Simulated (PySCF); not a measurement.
# Excited-state calculation, with input and output: C5H7Cl

C5H7Cl, computed with TDDFT PBE0/def2-SVPD, vertical, gas phase, core orbitals frozen in the response (PySCF 2.14.0).

The geometry comes from this level: GFN2-xTB.

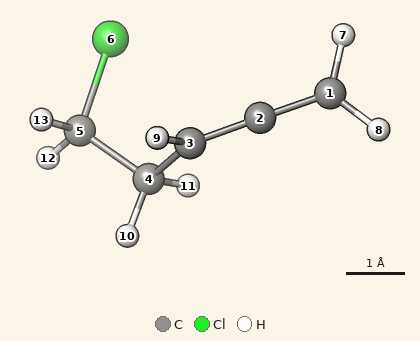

Figure 1. The structure as given in the input (ball-and-stick view, seen at a tilt; atoms are numbered from 1 in the order of the input).

Input
```
{"job": {"kind": "uv", "xc": "PBE0", "basis": "def2-SVPD", "nstates": 6, "ntriplets": 2}, "charge": 0, "multiplicity": 1}
C      2.622465     0.545018     0.338730
C      1.511550    -0.103147     0.202739
C      0.394391    -0.743515     0.048981
C     -0.761946    -0.229422    -0.764202
C     -1.982359     0.028333     0.109774
Cl    -1.648743     1.329758     1.287458
H      2.767423     1.256802     1.135846
H      3.454210     0.398013    -0.332277
H      0.239744    -1.694119     0.543668
H     -1.041045    -0.975088    -1.515012
H     -0.475001     0.689784    -1.276752
H     -2.835390     0.354220    -0.485160
H     -2.249689    -0.856152     0.688478
```

The first line tells a small driver script what to run in PySCF; the rest is the geometry in Å.

Run on 1 CPU thread, shared host.

Run as:
```bash
OMP_NUM_THREADS=1 python <driver script> task.json out
```

Output
```
coarse grid: 11400 points
cycle   1  E = -654.1153744310  dE =  6.088e-01  |g| = 3.100e-01  |ddm| = 6.498e+00
cycle   2  E = -654.1187708124  dE = -3.396e-03  |g| = 3.051e-01  |ddm| = 1.207e+00
cycle   3  E = -654.1445350963  dE = -2.576e-02  |g| = 4.966e-02  |ddm| = 6.815e-01
cycle   4  E = -654.1449855709  dE = -4.505e-04  |g| = 2.751e-02  |ddm| = 1.219e-01
cycle   5  E = -654.1451680489  dE = -1.825e-04  |g| = 6.875e-03  |ddm| = 6.364e-02
cycle   6  E = -654.1451791885  dE = -1.114e-05  |g| = 1.800e-03  |ddm| = 1.682e-02
cycle   7  E = -654.1451799935  dE = -8.050e-07  |g| = 4.677e-04  |ddm| = 4.019e-03
final grid: 105392 points
cycle   8  E = -654.2215304041  dE = -2.539e-05  |g| = 6.255e-03  |ddm| = 1.011e-01
cycle   9  E = -654.2215287685  dE =  1.636e-06  |g| = 6.811e-03  |ddm| = 2.237e-02
cycle  10  E = -654.2215410744  dE = -1.231e-05  |g| = 9.339e-04  |ddm| = 1.125e-02
cycle  11  E = -654.2215413064  dE = -2.321e-07  |g| = 1.913e-04  |ddm| = 2.073e-03
cycle  12  E = -654.2215413150  dE = -8.564e-09  |g| = 7.588e-05  |ddm| = 5.249e-04
cycle  13  E = -654.2215413164  dE = -1.436e-09  |g| = 2.369e-05  |ddm| = 1.611e-04
cycle  14  E = -654.2215413166  dE = -1.385e-10  |g| = 3.052e-06  |ddm| = 4.837e-05
```

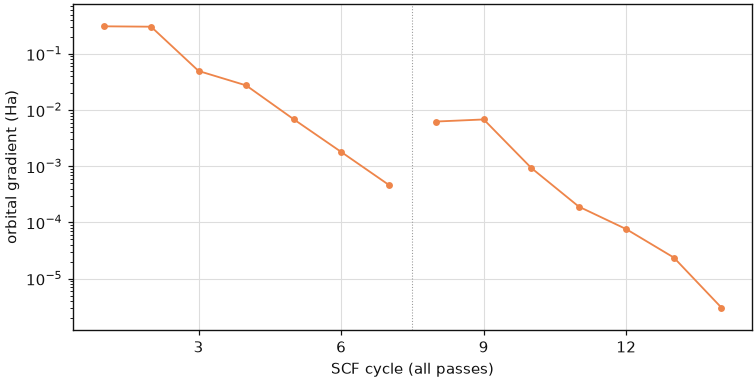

Figure 2. Convergence of the self-consistent field: orbital gradient against the SCF cycle. The dotted line marks the change from a coarse to the final integration grid. The first 7 cycles use a coarse grid, the final grid takes over at cycle 8, and the field converges after 14 cycles in all.

```
converged SCF energy = -654.2215413166

Static polarisability (au): isotropic 76.946, principal 58.059 70.108 102.670

Singlet excitations
state   eV       nm        f      main configurations
  1   5.8087    213.4   0.00136   H->L 0.70, H->L+1 0.17
  2   6.2838    197.3   0.00009   H-1->L+1 0.66, H-1->L 0.19
  3   6.9826    177.6   0.04644   H->L+1 0.37, H->L 0.17, H->L+2 0.16
  4   7.1172    174.2   0.00732   H->L+2 0.53, H-1->L 0.19, H-2->L 0.09
  5   7.1563    173.3   0.05058   H->L+3 0.42, H-1->L 0.17, H->L+2 0.12
  6   7.3137    169.5   0.00683   H-3->L 0.39, H-1->L+2 0.12, H-3->L+2 0.12

Triplet excitations (Tamm-Dancoff, eV): 4.5873 4.8309
```

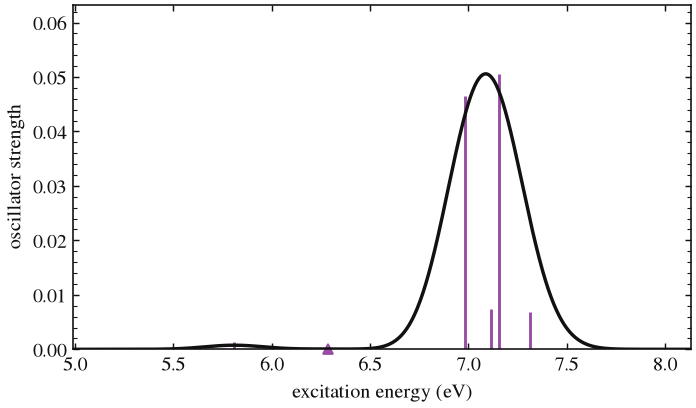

Figure 3. Computed excitations as sticks (degenerate states added up, dark ones marked on the axis), with a Gaussian envelope of 0.35 eV full width at half maximum, scaled to the tallest. Of the 6 states the lowest lies at 5.81 eV (f = 0.001); the strongest line is at 7.16 eV, or 173 nm (f = 0.051).

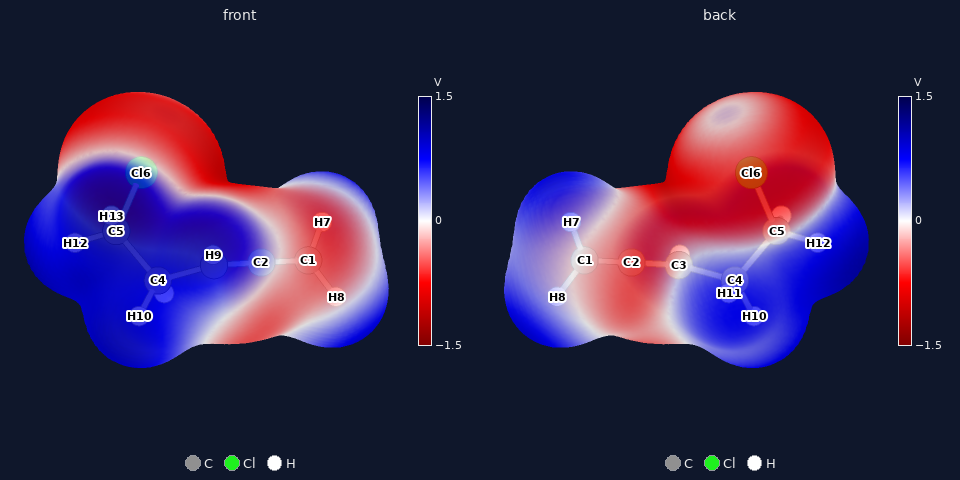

Figure 4. The electrostatic potential painted on the density surface at 0.002 e/bohr³, seen at a tilt and from behind; the colour scale runs from red (negative) to blue (positive). Its dipole moment is 2.00 D.

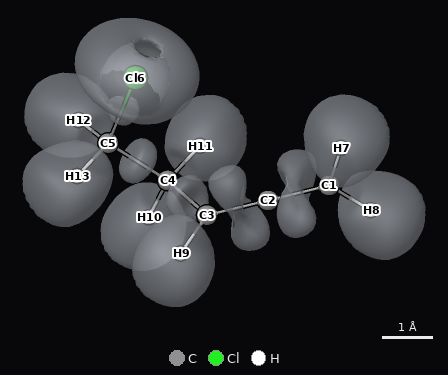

Figure 5. Isosurface of the electron localisation function at 0.8 (grey), seen at a tilt. Core shells and regions of very low density are left out. Along the contacts the grid gives the following. C–C (1.29 Å): the ELF peaks at about 0.90 between the atoms (a multiple bond by its length, whose ELF region spreads away from the axis). C–Cl (1.79 Å): the ELF peaks at about 0.90 between the atoms (localised, shared-pair bonding).

Results in brief

```tsv
quantity	value
outcome	converged
total energy	−654.221541 hartree
HOMO	−7.45 eV
LUMO	0.08 eV
dipole moment	2.00 D
mean polarisability	76.95 a.u.
lowest singlet excitation	5.81 eV
wall time	22 s
peak memory	0.74 GiB
```

Hardware used: one thread of Arm Neoverse V2. The machine was shared with other jobs.
